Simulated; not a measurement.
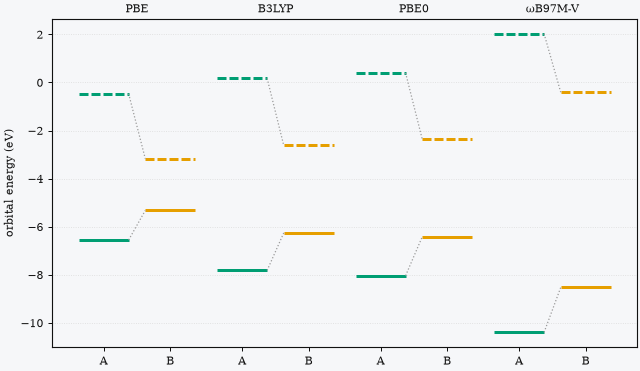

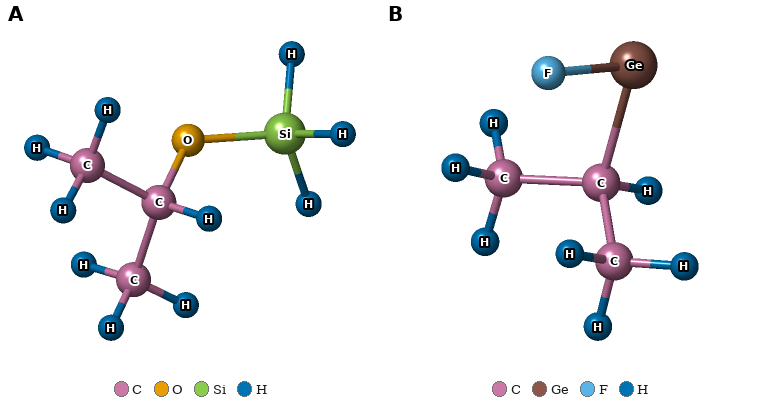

One change: A, C₃H₁₀OSi (SMILES CC(C)O[SiH3]), becomes B, C₃H₇FGe (SMILES C[CH](C)[Ge][F]). SiH₃O (bound through O) on C is replaced by GeF (bound through Ge). HOMO (solid) and LUMO (dashed) computed in def2-TZVPP at PBE0-D4/def2-TZVP geometries, both minima by their frequencies, gas phase. Empty levels above zero depend strongly on the basis.

What does the change do to HOMO and LUMO?

Answer. PBE: the HOMO rises by 1.23 eV, the LUMO falls by 2.70 eV, and the separation goes from 6.08 to 2.16 eV. B3LYP: the HOMO rises by 1.56 eV, the LUMO falls by 2.79 eV, and the separation goes from 7.99 to 3.64 eV. PBE0: the HOMO rises by 1.62 eV, the LUMO falls by 2.75 eV, and the separation goes from 8.43 to 4.06 eV. ωB97M-V: the HOMO rises by 1.87 eV, the LUMO falls by 2.43 eV, and the separation goes from 12.42 to 8.12 eV.

Do the functionals agree on the effect?

Answer. They agree on the direction for both levels; the HOMO shift lies between 1.23 and 1.87 eV and the LUMO shift between −2.79 and −2.43 eV, while the separations themselves differ by up to 6.3 eV between functionals.

Note: one conformer of each flexible molecule.
